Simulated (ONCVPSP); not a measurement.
**Pseudopotential generation for nickel: ONCV, PBE**

Task: generate the file, and judge it by its errors in other configurations, its logarithmic derivatives, its ghosts and its cutoff.

Program: ONCVPSP 4.0.1.1 (patched build). Reference atom: PBE, scalar-relativistic, spherical and spin-unpolarised. All values are calculated.

### Step 1. Settings

Typed settings, in words:

- element: nickel (Ni, Z = 28)
- type: optimised norm-conserving Vanderbilt (ONCV)
- frozen core: [Ne]
- valence charge: 18
- reference configuration: 3s2 3p6 3d8 4s2
- partial waves: 3s+4s: rc 1.40 bohr, ncon 4, nbas 7, qcut 7.1 1/bohr, 2 projectors; 3p: rc 1.25 bohr, ncon 3, nbas 6, qcut 12.9 1/bohr, local; 3d: rc 1.55 bohr, ncon 4, nbas 8, qcut 8.3 1/bohr, 1 projector
- local potential: the p channel
- core correction: not asked for

An earlier all-electron run gives the scale for the radii.

All-electron outer shells of the reference configuration (PBE, scalar-relativistic, ld1.x):

```csv
shell,level (eV),outermost node (bohr),outermost maximum (bohr)
2p,-844.68,–,0.16
3s,-111.06,0.30,0.64
3p,-71.39,0.27,0.65
3d,-8.87,–,0.63
4s,-5.64,0.92,2.24
4p,-1.22,1.00,3.17
```

### Step 2. Generating the potential

Input file Ni.dat:

```
# ATOM AND REFERENCE CONFIGURATION
# atsym  z   nc   nv     iexc    psfile
  Ni 28.00    3    4        4      upf
#
#   n    l    f
    1    0    2.00
    2    0    2.00
    2    1    6.00
    3    0    2.00
    3    1    6.00
    3    2    8.00
    4    0    2.00
#
# PSEUDOPOTENTIAL AND OPTIMIZATION
# lmax
    2
#
#   l,   rc,      ep,       ncon, nbas, qcut
    0    1.40    0.00    4    7    7.10
    1    1.25    0.00    3    6   12.90
    2    1.55    0.00    4    8    8.30
#
# LOCAL POTENTIAL
# lloc, lpopt,  rc(5),   dvloc0
    1    5    1.25    0.00
#
# VANDERBILT-KLEINMAN-BYLANDER PROJECTORs
# l, nproj, debl
    0    2    1.20
    1    0    2.40
    2    1    3.90
#
# MODEL CORE CHARGE
# icmod, fcfact, rcfact
    0    0.00    0.00
#
# LOG DERIVATIVE ANALYSIS
# epsh1, epsh2, depsh
   -6.00    5.00    0.04
#
# OUTPUT GRID
# rlmax, drl
    6.00    0.01
#
# TEST CONFIGURATIONS
# ncnf
    4
# nvcnf
#   n    l    f
    4
    3    0    2.00
    3    1    6.00
    3    2    8.00
    4    0    1.00
#
    4
    3    0    2.00
    3    1    6.00
    3    2    8.00
    4    0    0.00
#
    4
    3    0    2.00
    3    1    6.00
    3    2    7.00
    4    0    0.00
#
    5
    3    0    2.00
    3    1    6.00
    3    2    7.00
    4    0    2.00
    4    1    1.00
#
```

Started as:

```bash
oncvpsp.x < Ni.dat > Ni.out
```

The output, Ni.out (without the consistency checks and plot data):

```text
ONCVPSP  (Optimized Norm-Conservinng Vanderbilt PSeudopotential)
scalar-relativistic version 4.0.1.1, modified

#   n    l    f        energy (Ha)
    1    0    2.00    -3.0179302E+02
    2    0    2.00    -3.6081658E+01
    2    1    6.00    -3.1041524E+01
    3    0    2.00    -4.0813551E+00
    3    1    6.00    -2.6234603E+00
    3    2    8.00    -3.2611809E-01
    4    0    2.00    -2.0737762E-01

Reference configufation results
  iterations    31
  all-electron total energy (Ha)   -1.52053716D+03

Begin loop to  construct optimized pseudo wave functions
and semi-local pseudopoentials for all angular momenta

Calculating optimized projector #   1

 for l=   0

    Fraction of norm inside rc  0.975688
    Optimizing pswf for qcut=   7.09 a_B^-1,  ecut=  25.11 Ha
    Residual kinetic energy error=  1.53D-05 Ha

    Energy error per electron        Cutoff
         Ha          eV             Ha
         0.01000     0.27211       11.85
         0.00100     0.02721       15.24
         0.00010     0.00272       17.89
         0.00001     0.00027       38.13

Calculating optimized projector #   2

 for l=   0

    Fraction of norm inside rc  0.060351
    Optimizing pswf for qcut=   7.09 a_B^-1,  ecut=  25.11 Ha
    Residual kinetic energy error=  7.10D-05 Ha

    Energy error per electron        Cutoff
         Ha          eV             Ha
         0.01000     0.27211        8.30
         0.00100     0.02721       11.81
         0.00010     0.00272       23.21
         0.00001     0.00027       72.95

Calculating optimized projector #   1

 for l=   1

    Fraction of norm inside rc  0.917299
    Optimizing pswf for qcut=  12.90 a_B^-1,  ecut=  83.17 Ha
    Residual kinetic energy error=  2.74D-09 Ha

    Energy error per electron        Cutoff
         Ha          eV             Ha
         0.01000     0.27211       32.93
         0.00100     0.02721       42.14
         0.00010     0.00272       49.96
         0.00001     0.00027       57.02

Calculating optimized projector #   1

 for l=   2

    Fraction of norm inside rc  0.848575
    Optimizing pswf for qcut=   8.29 a_B^-1,  ecut=  34.38 Ha
    Residual kinetic energy error=  9.73D-04 Ha

    Energy error per electron        Cutoff
         Ha          eV             Ha
         0.01000     0.27211       29.03
         0.00100     0.02721       35.06
         0.00010     0.00272       93.44
         0.00001     0.00027      127.64

Construct Vanderbilt / Kleinmman-Bylander projectors

B matrix Hermiticity error, ll=   0
   1   2    4.1052E-04

  Orthonormal projector coefficients  8.3006E+00  1.9428E+00

Pseudoatom total energy -163.430416

Diagnostic tests using Vanderbilt-Kleinman-Bylander pseudopotentials
  1 or more projectors used as specified by nproj input data

   l    rcore       rmatch      e in        delta e   norm test  slope test

   0   1.4009017   1.4434361  -4.0813551   0.0000058   1.0002302   1.0002037
   0   1.4009017   1.4434361  -0.2073776   0.0000034   1.0000305   1.0000233

   1   1.2503915   1.2883561  -2.6234603  -0.0000042   0.9999948   1.0000015

   2   1.5508626   1.5979501  -0.3261181  -0.0000033   0.9999961   1.0000046

 Testing for bound ghosts
   n   l    E NL Schr. Eq   E Basis Diag.   E Cutoff

   1   0       -4.081349       -4.081349     97.20
   2   0       -0.207374       -0.116212     97.20

   3   2       -0.326121       -0.324972    107.52

 Testing for highly-localized positive-energy ghosts
       l    <radius>/rc     E Basis Diag.   E Cutoff

Test configuration 0

   n   l     f        eae           eps        diff
   1   0  2.0000 -301.79302479
   2   0  2.0000  -36.08165790
   2   1  6.0000  -31.04152425
   3   0  2.0000   -4.08135507   -4.08134926    5.81D-06
   3   1  6.0000   -2.62346029   -2.62346452   -4.23D-06
   3   2  8.0000   -0.32611809   -0.32612140   -3.31D-06
   4   0  2.0000   -0.20737762   -0.20737421    3.41D-06

    Total energies and differences
      AE_ref= -1.52053716D+03  AE_tst= -1.52053716D+03  dif=  0.00D+00
      PS_ref= -1.63430416D+02  PS_tst= -1.63430416D+02  dif=  1.88D-12
      PSP excitation error= -1.88D-12

Test configuration 1

   n   l     f        eae           eps        diff
   1   0  2.0000 -302.12970706
   2   0  2.0000  -36.41105929
   2   1  6.0000  -31.37153017
   3   0  2.0000   -4.41610021   -4.41731044   -1.21D-03
   3   1  6.0000   -2.95872329   -2.95945993   -7.37D-04
   3   2  8.0000   -0.65871516   -0.65979381   -1.08D-03
   4   0  1.0000   -0.48450941   -0.48431462    1.95D-04

    Total energies and differences
      AE_ref= -1.52053716D+03  AE_tst= -1.52019455D+03  dif=  3.43D-01
      PS_ref= -1.63430416D+02  PS_tst= -1.63087859D+02  dif=  3.43D-01
      PSP excitation error=  5.41D-05

Test configuration 2

   n   l     f        eae           eps        diff
   1   0  2.0000 -302.52322818
   2   0  2.0000  -36.79354193
   2   1  6.0000  -31.75492161
   3   0  2.0000   -4.80484065   -4.80877861   -3.94D-03
   3   1  6.0000   -3.34774717   -3.35039633   -2.65D-03
   3   2  8.0000   -1.04241554   -1.04549220   -3.08D-03

    Total energies and differences
      AE_ref= -1.52053716D+03  AE_tst= -1.51955692D+03  dif=  9.80D-01
      PS_ref= -1.63430416D+02  PS_tst= -1.62450459D+02  dif=  9.80D-01
      PSP excitation error=  2.85D-04

Test configuration 3

   n   l     f        eae           eps        diff
   1   0  2.0000 -303.27509033
   2   0  2.0000  -37.56643301
   2   1  6.0000  -32.52586860
   3   0  2.0000   -5.53382286   -5.54180893   -7.99D-03
   3   1  6.0000   -4.06840434   -4.07457709   -6.17D-03
   3   2  7.0000   -1.72953876   -1.72636800    3.17D-03

    Total energies and differences
      AE_ref= -1.52053716D+03  AE_tst= -1.51818005D+03  dif=  2.36D+00
      PS_ref= -1.63430416D+02  PS_tst= -1.61072371D+02  dif=  2.36D+00
      PSP excitation error= -9.31D-04

Test configuration 4

   n   l     f        eae           eps        diff
   1   0  2.0000 -302.10576411
   2   0  2.0000  -36.42177835
   2   1  6.0000  -31.37902253
   3   0  2.0000   -4.38657161   -4.38365813    2.91D-03
   3   1  6.0000   -2.92183820   -2.91958634    2.25D-03
   3   2  7.0000   -0.59568835   -0.58642682    9.26D-03
   4   0  2.0000   -0.29677667   -0.29653627    2.40D-04
   4   1  1.0000   -0.09620227   -0.09714884   -9.47D-04

    Total energies and differences
      AE_ref= -1.52053716D+03  AE_tst= -1.52014964D+03  dif=  3.88D-01
      PS_ref= -1.63430416D+02  PS_tst= -1.63047293D+02  dif=  3.83D-01
      PSP excitation error=  4.40D-03
```

Run time: 3.4 s. Hardware: 1 thread of Neoverse-N1, shared host.

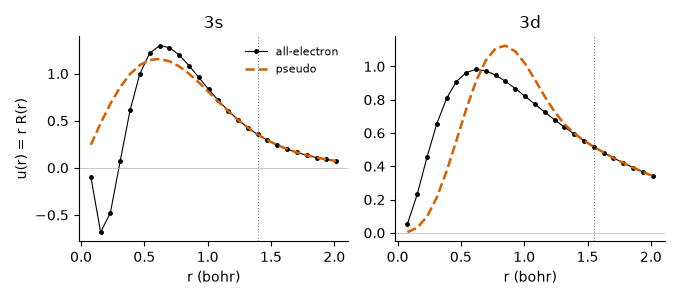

Bound waves of the atom and their pseudo partners (3s, 3d), with the matching radii dotted. The curves join 26 sampled radii, too few to resolve the innermost nodes.

### Step 3. Transferability, from the output's test configurations

Energies count from the reference configuration 3s2 3p6 3d8 4s2; the error is all-electron less pseudo.

```csv
valence configuration,charge,ΔE all-electron (eV),error AE − PS (meV)
3s2 3p6 3d8 4s1,+1,9.323,+1.5
3s2 3p6 3d8 4s0,+2,26.674,+7.8
3s2 3p6 3d7 4s0,+3,64.140,-25
3s2 3p6 3d7 4s2 4p1,0,10.545,+120
```

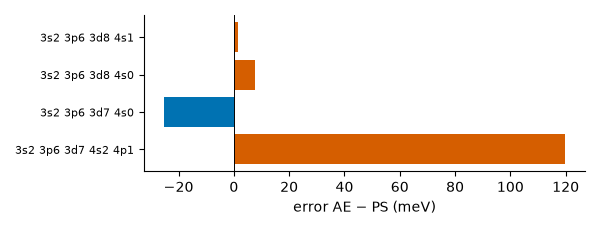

Error of the potential in each test configuration.

### Step 4. Does it scatter like the atom?

Taken from the files of the generation run. The phase is arctan(r·R′/R) of the radial function R, unwrapped, with energies in Ha. A pole is an energy at which the radial function vanishes at the test radius. The pseudo phase is shifted by a multiple of π to meet the all-electron one at the reference energy. Levels narrower than the energy grid can be missing from the poles. The last column is the largest difference on the grid between −0.5 and +0.5 Ha.

```tsv
channel	radius (bohr)	reference (Ha)	poles AE	poles PS	window around the reference with phases within 0.05 rad (Ha)	largest difference near zero (rad)
s	1.42	-0.21	-3.79	-3.79	the whole range	0.000
p	1.27	-2.62	-1.84	-1.85	below 1.6	0.014
d	1.57	-0.33	0.10	0.12	below 0.8	0.025
```

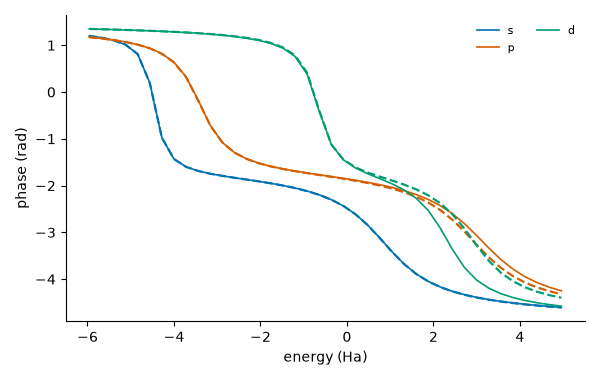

Phases by channel: all-electron solid, pseudo dashed.

### Step 5. Plane-wave cutoff and ghosts

Read off the output, the cutoffs (Ha) at which the residual kinetic energy of the hardest occupied pseudo-wave falls to 1 and 0.1 mHa per electron: 42 Ha and 93 Ha.

The program's own ghost test: no bound ghost flagged; no localised positive-energy state flagged.

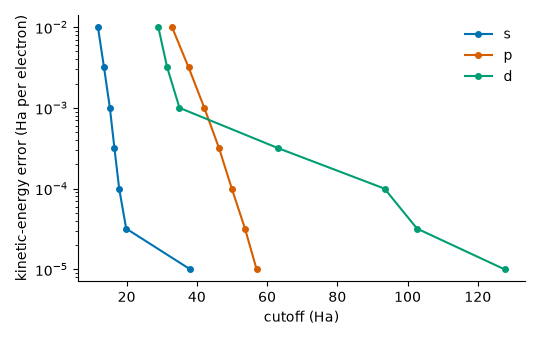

Convergence profile of the first projector's wave in each channel.

### Step 6. Outcome

```
                                                quantity                              value
  cutoffs for 1 and 0.1 mHa per electron, occupied waves                    42 Ha and 93 Ha
                                            bound ghosts                         none found
                                          GHOST(+) flags                 none at low energy
                            largest test error (AE − PS)  +120 meV, for 3s2 3p6 3d7 4s2 4p1
largest phase difference near zero energy, channels read                          0.025 rad
```

By total energies transferability is poor: the largest error is 120 meV on 10.5 eV, for 3s2 3p6 3d7 4s2 4p1. It counts as hard, with 42 Ha needed at the looser tolerance. At the looser tolerance the 3p wave is the slowest; 3d needs 35 Ha. No bound ghost shows below the valence levels. Near zero energy the phases of the channels with partial waves agree within 0.025 rad. All of this concerns the isolated atom, not yet a solid.
